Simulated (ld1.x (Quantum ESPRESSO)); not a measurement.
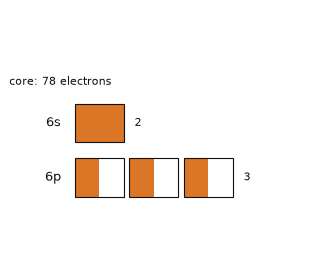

The valence shells of the reference configuration: a box for each of the 2l + 1 orbitals, shaded by the share of the shell that is filled, with the electron count at the right.

Run report: Bi, pseudopotential generation (part 1 of 2)

Bismuth (Bi, Z = 83), core [Xe] 4f14 5d10, reference valence 6s2 6p3, valence charge 5. Computed at this level: TM potential, PBE, fully relativistic, made with ld1.x (Quantum ESPRESSO) 7.5.

## Input file
```
 &input
   title='Bi', zed=83., rel=2, dft='PBE', iswitch=3,
   config='[Xe] 4f14 5d10 6s2 6p3 6d-2', rel_dist='average',
   nld=5, rlderiv=1.90, eminld=-3.0, emaxld=5.0, deld=0.02
 /
 &inputp
   pseudotype=2, tm=.true., lloc=-2, rcloc=1.10,
   nlcc=.false.,
   file_pseudopw='Bi.UPF', file_wfcaegen='ae.wfc', file_wfcncgen='nc.wfc', file_beta='beta', file_chi='chi'
 /
3
6S  1  0   2.00   0.00  1.40  1.40  0.0
6P  2  1   3.00   0.00  1.75  1.75  0.0
6D  3  2  -2.00  -0.05  1.60  1.60  0.0
 &test
   configts(1)='6s2 6p3'
 /
```

## Input of the test run
```
 &input
   title='Bi', zed=83., rel=2, dft='PBE', iswitch=2,
   config='[Xe] 4f14 5d10 6s2 6p3 6d-2', rel_dist='average'
 /
 &test
   file_pseudo='Bi.UPF', nconf=8,
   configts(1)='6s2 6p3',
   configts(2)='6s2 6p2',
   configts(3)='6s2 6p1',
   configts(4)='6s2 6p0',
   configts(5)='6s2 6p3.3',
   configts(6)='6s1 6p0',
   configts(7)='6s2 6p2.5',
   configts(8)='6s1 6p3'
 /
```

Run as:
```bash
ld1.x < Bi.in > Bi.out
```

## The program's output
```
     Program LD1 v.7.5
     --------------------------- All-electron run ----------------------------

     Bi
     dirac relativistic calculation

     atomic number is 83.00
     dft =PBE   lsd =0 sic =0 latt =0  beta=0.20 tr2=1.0E-14
     Exchange-correlation= PBE
                           (   1   4   3   4   0   0   0)
     mesh =1283 r(mesh) = 100.09897 a.u. xmin = -7.00 dx = 0.01250
     1 Ry =  13.60569312 eV, c = 137.03599908

     n l j   nl                  e(Ry)          e(Ha)          e(eV)
     Spin orbit split results
     1 0 0.5 1S 1( 2.00)     -6653.2749     -3326.6374    -90522.4159
     2 0 0.5 2S 1( 2.00)     -1194.2912      -597.1456    -16249.1596
     2 1 0.5 2P 1( 2.00)     -1147.2641      -573.6321    -15609.3238
     2 1 1.5 2P 1( 4.00)      -976.7325      -488.3663    -13289.1227
     3 0 0.5 3S 1( 2.00)      -288.2370      -144.1185     -3921.6640
     3 1 0.5 3P 1( 2.00)      -267.0313      -133.5156     -3633.1456
     3 1 1.5 3P 1( 4.00)      -228.8476      -114.4238     -3113.6298
     4 0 0.5 4S 1( 2.00)       -66.1485       -33.0743      -899.9965
     4 1 0.5 4P 1( 2.00)       -56.9338       -28.4669      -774.6231
     4 1 1.5 4P 1( 4.00)       -47.5242       -23.7621      -646.5991
     3 2 1.5 3D 1( 4.00)      -194.1892       -97.0946     -2642.0787
     3 2 2.5 3D 1( 6.00)      -186.0967       -93.0483     -2531.9745
     5 0 0.5 5S 1( 2.00)       -11.5544        -5.7772      -157.2051
     5 1 0.5 5P 1( 2.00)        -8.3633        -4.1816      -113.7881
     5 1 1.5 5P 1( 4.00)        -6.5520        -3.2760       -89.1448
     4 2 1.5 4D 1( 4.00)       -32.5632       -16.2816      -443.0454
     4 2 2.5 4D 1( 6.00)       -30.8075       -15.4038      -419.1578
     4 3 2.5 4F 1( 6.00)       -11.3949        -5.6974      -155.0352
     4 3 3.5 4F 1( 8.00)       -10.9914        -5.4957      -149.5455
     5 2 1.5 5D 1( 4.00)        -2.1122        -1.0561       -28.7383
     5 2 2.5 5D 1( 6.00)        -1.8920        -0.9460       -25.7422
     6 0 0.5 6S 1( 2.00)        -1.0581        -0.5290       -14.3956
     6 1 0.5 6P 1( 1.00)        -0.4401        -0.2200        -5.9877
     6 1 1.5 6P 1( 2.00)        -0.2989        -0.1495        -4.0669
     Averaged results
     1 0     1S 1( 2.00)     -6653.2749     -3326.6374    -90522.4159
     2 0     2S 1( 2.00)     -1194.2912      -597.1456    -16249.1596
     2 1     2P 1( 6.00)     -1033.5764      -516.7882    -14062.5230
     3 0     3S 1( 2.00)      -288.2370      -144.1185     -3921.6640
     3 1     3P 1( 6.00)      -241.5755      -120.7877     -3286.8017
     4 0     4S 1( 2.00)       -66.1485       -33.0743      -899.9965
     4 1     4P 1( 6.00)       -50.6607       -25.3303      -689.2738
     3 2     3D 1(10.00)      -189.3337       -94.6668     -2576.0161
     5 0     5S 1( 2.00)       -11.5544        -5.7772      -157.2051
     5 1     5P 1( 6.00)        -7.1558        -3.5779       -97.3592
     4 2     4D 1(10.00)       -31.5098       -15.7549      -428.7128
     4 3     4F 1(14.00)       -11.1643        -5.5822      -151.8982
     5 2     5D 1(10.00)        -1.9801        -0.9900       -26.9406
     6 0     6S 1( 2.00)        -1.0581        -0.5290       -14.3956
     6 1     6P 1( 3.00)        -0.3460        -0.1730        -4.7072

     final scf error:  3.4E-15 reached in  26 iterations

     Etot =  -43162.936804 Ry,  -21581.468402 Ha, -587261.672437 eV

     Ekin =   50495.709085 Ry,   25247.854543 Ha,  687029.121845 eV
     Encl = -109458.045722 Ry,  -54729.022861 Ha,-1489252.579932 eV
     Eh   =   16596.651679 Ry,    8298.325839 Ha,  225808.949611 eV
     Exc  =    -797.251846 Ry,    -398.625923 Ha,  -10847.163960 eV

     normalization and overlap integrals

     s(1S/1S) =  1.000000  <r> =   0.0158  <r2> =    0.0003  r(max) =   0.0096
     s(2S/2S) =  1.000000  <r> =   0.0658  <r2> =    0.0052  r(max) =   0.0561
     s(2P/2P) =  1.000000  <r> =   0.0539  <r2> =    0.0036  r(max) =   0.0415
     s(2P/2P) =  1.000000  <r> =   0.0629  <r2> =    0.0048  r(max) =   0.0489
     s(3S/3S) =  1.000000  <r> =   0.1710  <r2> =    0.0336  r(max) =   0.1582
     s(3P/3P) =  1.000000  <r> =   0.1615  <r2> =    0.0305  r(max) =   0.1486
     s(3P/3P) =  1.000000  <r> =   0.1780  <r2> =    0.0368  r(max) =   0.1643
     s(4S/4S) =  1.000000  <r> =   0.3768  <r2> =    0.1605  r(max) =   0.3565
     s(4P/4P) =  1.000000  <r> =   0.3777  <r2> =    0.1625  r(max) =   0.3521
     s(4P/4P) =  1.000000  <r> =   0.4124  <r2> =    0.1933  r(max) =   0.3843
     s(3D/3D) =  1.000000  <r> =   0.1545  <r2> =    0.0280  r(max) =   0.1279
     s(3D/3D) =  1.000000  <r> =   0.1595  <r2> =    0.0297  r(max) =   0.1312
     s(5S/5S) =  1.000000  <r> =   0.8317  <r2> =    0.7749  r(max) =   0.7739
     s(5P/5P) =  1.000000  <r> =   0.8855  <r2> =    0.8837  r(max) =   0.8034
     s(5P/5P) =  1.000000  <r> =   0.9751  <r2> =    1.0721  r(max) =   0.8879
     s(4D/4D) =  1.000000  <r> =   0.4161  <r2> =    0.2000  r(max) =   0.3748
     s(4D/4D) =  1.000000  <r> =   0.4271  <r2> =    0.2105  r(max) =   0.3843
     s(4F/4F) =  1.000000  <r> =   0.4381  <r2> =    0.2291  r(max) =   0.3391
     s(4F/4F) =  1.000000  <r> =   0.4442  <r2> =    0.2356  r(max) =   0.3434
     s(5D/5D) =  1.000000  <r> =   1.2108  <r2> =    1.6970  r(max) =   1.0188
     s(5D/5D) =  1.000000  <r> =   1.2548  <r2> =    1.8260  r(max) =   1.0446
     s(6S/6S) =  1.000000  <r> =   2.1764  <r2> =    5.3674  r(max) =   1.8798
     s(6P/6P) =  1.000000  <r> =   2.7510  <r2> =    8.7588  r(max) =   2.2393
     s(6P/6P) =  1.000000  <r> =   3.2038  <r2> =   11.9475  r(max) =   2.5694

     ------------------------ End of All-electron run ------------------------

     --------------------- Generating NC pseudopotential ---------------------

      Generating local potential from pseudized AE potential:
      Matching radius rcloc =   1.1000
      Enforcing V''(0)=0 (lloc=-2)

      Local pseudo, rcloc= 1.112 Estimated cut-off energy=    25.60 Ry

     Fully relativistic calculation: |psi|^2

     Wfc 6S LC norm =  0.99988431 SC norm =  0.00010989 missing  0.00000580

     Wfc 6P LC norm =  0.99993028 SC norm =  0.00006916 missing  0.00000056

     Wfc 6P LC norm =  0.99994985 SC norm =  0.00004285 missing  0.00000729

      Wfc   6S  rcut= 1.393  Using Troullier-Martins method

      Wfc   6P  rcut= 1.744  Using Troullier-Martins method

      Wfc   6P  rcut= 1.744  Using Troullier-Martins method

      Wfc   6D  rcut= 1.618  Using Troullier-Martins method

      Wfc   6D  rcut= 1.618  Using Troullier-Martins method

     ------------------- End of pseudopotential generation -------------------

     --------------------------- All-electron run ----------------------------

     Bi
     dirac relativistic calculation

     atomic number is 83.00
     dft =PBE   lsd =0 sic =0 latt =0  beta=0.20 tr2=1.0E-14
     Exchange-correlation= PBE
                           (   1   4   3   4   0   0   0)
     mesh =1283 r(mesh) = 100.09897 a.u. xmin = -7.00 dx = 0.01250
     1 Ry =  13.60569312 eV, c = 137.03599908

     n l j   nl                  e(Ry)          e(Ha)          e(eV)
     Spin orbit split results
     1 0 0.5 1S 1( 2.00)     -6653.2749     -3326.6374    -90522.4159
     2 0 0.5 2S 1( 2.00)     -1194.2912      -597.1456    -16249.1596
     2 1 0.5 2P 1( 2.00)     -1147.2641      -573.6321    -15609.3238
     2 1 1.5 2P 1( 4.00)      -976.7325      -488.3663    -13289.1227
     3 0 0.5 3S 1( 2.00)      -288.2370      -144.1185     -3921.6640
     3 1 0.5 3P 1( 2.00)      -267.0313      -133.5156     -3633.1456
     3 1 1.5 3P 1( 4.00)      -228.8476      -114.4238     -3113.6298
     4 0 0.5 4S 1( 2.00)       -66.1485       -33.0743      -899.9965
     4 1 0.5 4P 1( 2.00)       -56.9338       -28.4669      -774.6231
     4 1 1.5 4P 1( 4.00)       -47.5242       -23.7621      -646.5991
     3 2 1.5 3D 1( 4.00)      -194.1892       -97.0946     -2642.0787
     3 2 2.5 3D 1( 6.00)      -186.0967       -93.0483     -2531.9745
     5 0 0.5 5S 1( 2.00)       -11.5544        -5.7772      -157.2051
     5 1 0.5 5P 1( 2.00)        -8.3633        -4.1816      -113.7881
     5 1 1.5 5P 1( 4.00)        -6.5520        -3.2760       -89.1448
     4 2 1.5 4D 1( 4.00)       -32.5632       -16.2816      -443.0454
     4 2 2.5 4D 1( 6.00)       -30.8075       -15.4038      -419.1578
     4 3 2.5 4F 1( 6.00)       -11.3949        -5.6974      -155.0352
     4 3 3.5 4F 1( 8.00)       -10.9914        -5.4957      -149.5455
     5 2 1.5 5D 1( 4.00)        -2.1122        -1.0561       -28.7383
     5 2 2.5 5D 1( 6.00)        -1.8920        -0.9460       -25.7422
     6 0 0.5 6S 1( 2.00)        -1.0581        -0.5290       -14.3956
     6 1 0.5 6P 1( 1.00)        -0.4401        -0.2200        -5.9877
     6 1 1.5 6P 1( 2.00)        -0.2989        -0.1495        -4.0669
     Averaged results
     1 0     1S 1( 2.00)     -6653.2749     -3326.6374    -90522.4159
     2 0     2S 1( 2.00)     -1194.2912      -597.1456    -16249.1596
     2 1     2P 1( 6.00)     -1033.5764      -516.7882    -14062.5230
     3 0     3S 1( 2.00)      -288.2370      -144.1185     -3921.6640
     3 1     3P 1( 6.00)      -241.5755      -120.7877     -3286.8017
     4 0     4S 1( 2.00)       -66.1485       -33.0743      -899.9965
     4 1     4P 1( 6.00)       -50.6607       -25.3303      -689.2738
     3 2     3D 1(10.00)      -189.3337       -94.6668     -2576.0161
     5 0     5S 1( 2.00)       -11.5544        -5.7772      -157.2051
     5 1     5P 1( 6.00)        -7.1558        -3.5779       -97.3592
     4 2     4D 1(10.00)       -31.5098       -15.7549      -428.7128
     4 3     4F 1(14.00)       -11.1643        -5.5822      -151.8982
     5 2     5D 1(10.00)        -1.9801        -0.9900       -26.9406
     6 0     6S 1( 2.00)        -1.0581        -0.5290       -14.3956
     6 1     6P 1( 3.00)        -0.3460        -0.1730        -4.7072

     final scf error:  3.4E-15 reached in  26 iterations

     Etot =  -43162.936804 Ry,  -21581.468402 Ha, -587261.672437 eV

     Ekin =   50495.709085 Ry,   25247.854543 Ha,  687029.121845 eV
     Encl = -109458.045722 Ry,  -54729.022861 Ha,-1489252.579932 eV
     Eh   =   16596.651679 Ry,    8298.325839 Ha,  225808.949611 eV
     Exc  =    -797.251846 Ry,    -398.625923 Ha,  -10847.163960 eV

     normalization and overlap integrals

     s(1S/1S) =  1.000000  <r> =   0.0158  <r2> =    0.0003  r(max) =   0.0096
     s(2S/2S) =  1.000000  <r> =   0.0658  <r2> =    0.0052  r(max) =   0.0561
     s(2P/2P) =  1.000000  <r> =   0.0539  <r2> =    0.0036  r(max) =   0.0415
     s(2P/2P) =  1.000000  <r> =   0.0629  <r2> =    0.0048  r(max) =   0.0489
     s(3S/3S) =  1.000000  <r> =   0.1710  <r2> =    0.0336  r(max) =   0.1582
     s(3P/3P) =  1.000000  <r> =   0.1615  <r2> =    0.0305  r(max) =   0.1486
     s(3P/3P) =  1.000000  <r> =   0.1780  <r2> =    0.0368  r(max) =   0.1643
     s(4S/4S) =  1.000000  <r> =   0.3768  <r2> =    0.1605  r(max) =   0.3565
     s(4P/4P) =  1.000000  <r> =   0.3777  <r2> =    0.1625  r(max) =   0.3521
     s(4P/4P) =  1.000000  <r> =   0.4124  <r2> =    0.1933  r(max) =   0.3843
     s(3D/3D) =  1.000000  <r> =   0.1545  <r2> =    0.0280  r(max) =   0.1279
     s(3D/3D) =  1.000000  <r> =   0.1595  <r2> =    0.0297  r(max) =   0.1312
     s(5S/5S) =  1.000000  <r> =   0.8317  <r2> =    0.7749  r(max) =   0.7739
     s(5P/5P) =  1.000000  <r> =   0.8855  <r2> =    0.8837  r(max) =   0.8034
     s(5P/5P) =  1.000000  <r> =   0.9751  <r2> =    1.0721  r(max) =   0.8879
     s(4D/4D) =  1.000000  <r> =   0.4161  <r2> =    0.2000  r(max) =   0.3748
     s(4D/4D) =  1.000000  <r> =   0.4271  <r2> =    0.2105  r(max) =   0.3843
     s(4F/4F) =  1.000000  <r> =   0.4381  <r2> =    0.2291  r(max) =   0.3391
     s(4F/4F) =  1.000000  <r> =   0.4442  <r2> =    0.2356  r(max) =   0.3434
     s(5D/5D) =  1.000000  <r> =   1.2108  <r2> =    1.6970  r(max) =   1.0188
     s(5D/5D) =  1.000000  <r> =   1.2548  <r2> =    1.8260  r(max) =   1.0446
     s(6S/6S) =  1.000000  <r> =   2.1764  <r2> =    5.3674  r(max) =   1.8798
     s(6P/6P) =  1.000000  <r> =   2.7510  <r2> =    8.7588  r(max) =   2.2393
     s(6P/6P) =  1.000000  <r> =   3.2038  <r2> =   11.9475  r(max) =   2.5694

     ------------------------ End of All-electron run ------------------------

     Computing logarithmic derivative in   1.89161
     Computing logarithmic derivative in   1.89161
     Computing the partial wave expansion
     R is outside the sphere for l=    0 j= 0.50
     R is outside the sphere for l=    1 j= 0.50
     R is outside the sphere for l=    1 j= 1.50
     R is outside the sphere for l=    2 j= 1.50
     R is outside the sphere for l=    2 j= 2.50

     ---------------------- Testing the pseudopotential ----------------------

     Bi
     dirac relativistic calculation

     atomic number is 83.00   valence charge is  5.00
     dft =PBE   lsd =0 sic =0 latt =0  beta=0.20 tr2=1.0E-14
     mesh =1283 r(mesh) = 100.09897 xmin = -7.00 dx = 0.01250

     n l  j  nl             e AE (Ry)       e PS (Ry)    De AE-PS (Ry)
     1 0 0.5 6S   1( 2.00)       -1.05806       -1.05804       -0.00002
     2 1 0.5 6P   1( 1.00)       -0.44009       -0.44007       -0.00002
     2 1 1.5 6P   1( 2.00)       -0.29891       -0.29891       -0.00000

     eps = 6.9E-15  iter =  7

     Etot =  -43162.936804 Ry,  -21581.468402 Ha, -587261.672437 eV
     Etotps =   -10.847390 Ry,      -5.423695 Ha,    -147.586253 eV

     Ekin =       4.575791 Ry,       2.287895 Ha,      62.256802 eV
     Encl =     -25.624362 Ry,     -12.812181 Ha,    -348.637200 eV
     Ehrt =       8.409705 Ry,       4.204852 Ha,     114.419863 eV
     Ecxc =      -2.484644 Ry,      -1.242322 Ha,     -33.805306 eV
     Epseu=       4.276121 Ry,       2.138060 Ha,      58.179587 eV

     ---------------------- End of pseudopotential test ----------------------
```

## Output of the test run (extracts)
```
     ---------------------- Testing the pseudopotential ----------------------

     Bi
     dirac relativistic calculation

     atomic number is 83.00   valence charge is  5.00
     dft =PBE   lsd =0 sic =0 latt =0  beta=0.20 tr2=1.0E-14
     mesh =1283 r(mesh) = 100.09897 xmin = -7.00 dx = 0.01250

     n l  j  nl             e AE (Ry)       e PS (Ry)    De AE-PS (Ry)
     1 0 0.5 6S   1( 2.00)       -1.05806       -1.05804       -0.00002
     2 1 0.5 6P   1( 1.00)       -0.44009       -0.44007       -0.00002
     2 1 1.5 6P   1( 2.00)       -0.29891       -0.29891       -0.00000

     eps = 7.9E-15  iter =  7

     Etot =  -43162.936804 Ry,  -21581.468402 Ha, -587261.672437 eV
     Etotps =   -10.847390 Ry,      -5.423695 Ha,    -147.586253 eV

     Ekin =       4.575791 Ry,       2.287895 Ha,      62.256802 eV
     Encl =     -25.624362 Ry,     -12.812181 Ha,    -348.637200 eV
     Ehrt =       8.409705 Ry,       4.204852 Ha,     114.419863 eV
     Ecxc =      -2.484644 Ry,      -1.242322 Ha,     -33.805306 eV
     Epseu=       4.276121 Ry,       2.138060 Ha,      58.179587 eV

     ---------------------- End of pseudopotential test ----------------------

     ---------------------- Testing the pseudopotential ----------------------

     Bi
     dirac relativistic calculation

     atomic number is 83.00   valence charge is  5.00
     dft =PBE   lsd =0 sic =0 latt =0  beta=0.20 tr2=1.0E-14
     mesh =1283 r(mesh) = 100.09897 xmin = -7.00 dx = 0.01250

     n l  j  nl             e AE (Ry)       e PS (Ry)    De AE-PS (Ry)
     1 0 0.5 6S   1( 2.00)       -1.61994       -1.62344        0.00350
     2 1 0.5 6P   1( 0.67)       -0.96511       -0.96639        0.00128
     2 1 1.5 6P   1( 1.33)       -0.79554       -0.79560        0.00006

     eps = 3.8E-15  iter = 11

     Etot =  -43162.344445 Ry,  -21581.172223 Ha, -587253.612994 eV
     Etotps =   -10.254838 Ry,      -5.127419 Ha,    -139.524174 eV
     dEtot_ae =       0.592358 Ry
     dEtot_ps =       0.592552 Ry,   Delta E=      -0.000194 Ry

     Ekin =       4.169700 Ry,       2.084850 Ha,      56.731653 eV
     Encl =     -22.355274 Ry,     -11.177637 Ha,    -304.159004 eV
     Ehrt =       5.888535 Ry,       2.944268 Ha,      80.117604 eV
     Ecxc =      -2.048129 Ry,      -1.024064 Ha,     -27.866212 eV
     Epseu=       4.090331 Ry,       2.045165 Ha,      55.651786 eV

     ---------------------- End of pseudopotential test ----------------------

     ---------------------- Testing the pseudopotential ----------------------

     Bi
     dirac relativistic calculation

     atomic number is 83.00   valence charge is  5.00
     dft =PBE   lsd =0 sic =0 latt =0  beta=0.20 tr2=1.0E-14
     mesh =1283 r(mesh) = 100.09897 xmin = -7.00 dx = 0.01250

     n l  j  nl             e AE (Ry)       e PS (Ry)    De AE-PS (Ry)
     1 0 0.5 6S   1( 2.00)       -2.25325       -2.26117        0.00792  !
     2 1 0.5 6P   1( 0.33)       -1.55750       -1.55943        0.00193
     2 1 1.5 6P   1( 0.67)       -1.35812       -1.35641       -0.00172

     eps = 8.2E-15  iter = 10

     Etot =  -43161.210756 Ry,  -21580.605378 Ha, -587238.188365 eV
     Etotps =    -9.120833 Ry,      -4.560417 Ha,    -124.095255 eV
     dEtot_ae =       1.726047 Ry
     dEtot_ps =       1.726556 Ry,   Delta E=      -0.000509 Ry

     Ekin =       3.516205 Ry,       1.758103 Ha,      47.840408 eV
     Encl =     -18.427050 Ry,      -9.213525 Ha,    -250.712789 eV
     Ehrt =       3.615135 Ry,       1.807568 Ha,      49.186423 eV
     Ecxc =      -1.557612 Ry,      -0.778806 Ha,     -21.192393 eV
     Epseu=       3.732489 Ry,       1.866244 Ha,      50.783096 eV

     ---------------------- End of pseudopotential test ----------------------

     ---------------------- Testing the pseudopotential ----------------------

     Bi
     dirac relativistic calculation

     atomic number is 83.00   valence charge is  5.00
     dft =PBE   lsd =0 sic =0 latt =0  beta=0.20 tr2=1.0E-14
     mesh =1283 r(mesh) = 100.09897 xmin = -7.00 dx = 0.01250

     n l  j  nl             e AE (Ry)       e PS (Ry)    De AE-PS (Ry)
     1 0 0.5 6S   1( 2.00)       -2.93791       -2.94431        0.00640  !
     2 1 0.5 6P   1( 0.00)       -2.19971       -2.19384       -0.00586  !
     2 1 1.5 6P   1( 0.00)       -1.96931       -1.95546       -0.01385  !

     eps = 5.1E-15  iter = 12

     Etot =  -43159.478981 Ry,  -21579.739491 Ha, -587214.626369 eV
     Etotps =    -7.393470 Ry,      -3.696735 Ha,    -100.593288 eV
     dEtot_ae =       3.457822 Ry
     dEtot_ps =       3.453919 Ry,   Delta E=       0.003903 Ry

     Ekin =       2.653883 Ry,       1.326941 Ha,      36.107915 eV
     Encl =     -13.992435 Ry,      -6.996218 Ha,    -190.376781 eV
     Ehrt =       1.800094 Ry,       0.900047 Ha,      24.491521 eV
     Ecxc =      -1.056490 Ry,      -0.528245 Ha,     -14.374285 eV
     Epseu=       3.201479 Ry,       1.600740 Ha,      43.558343 eV

     ---------------------- End of pseudopotential test ----------------------

     ---------------------- Testing the pseudopotential ----------------------

     Bi
     dirac relativistic calculation

     atomic number is 83.00   valence charge is  5.00
     dft =PBE   lsd =0 sic =0 latt =0  beta=0.20 tr2=1.0E-14
     mesh =1283 r(mesh) = 100.09897 xmin = -7.00 dx = 0.01250

     n l  j  nl             e AE (Ry)       e PS (Ry)    De AE-PS (Ry)
     1 0 0.5 6S   1( 2.00)       -0.90947       -0.90888       -0.00059
     2 1 0.5 6P   1( 1.10)       -0.30090       -0.30072       -0.00018
     2 1 1.5 6P   1( 2.20)       -0.16783       -0.16786        0.00003

     eps = 9.1E-16  iter =  9

     Etot =  -43163.020260 Ry,  -21581.510130 Ha, -587262.807924 eV
     Etotps =   -10.930845 Ry,      -5.465423 Ha,    -148.721723 eV
     dEtot_ae =      -0.083457 Ry
     dEtot_ps =      -0.083456 Ry,   Delta E=      -0.000001 Ry

     Ekin =       4.643921 Ry,       2.321961 Ha,      63.183769 eV
     Encl =     -26.443016 Ry,     -13.221508 Ha,    -359.775564 eV
     Ehrt =       9.162982 Ry,       4.581491 Ha,     124.668721 eV
     Ecxc =      -2.596296 Ry,      -1.298148 Ha,     -35.324409 eV
     Epseu=       4.301564 Ry,       2.150782 Ha,      58.525760 eV

     ---------------------- End of pseudopotential test ----------------------
```

(Continued in part 2.) Outcome of the run: generated, with a ghost state.

The run behind this took 2 s on one thread (processor not recorded).
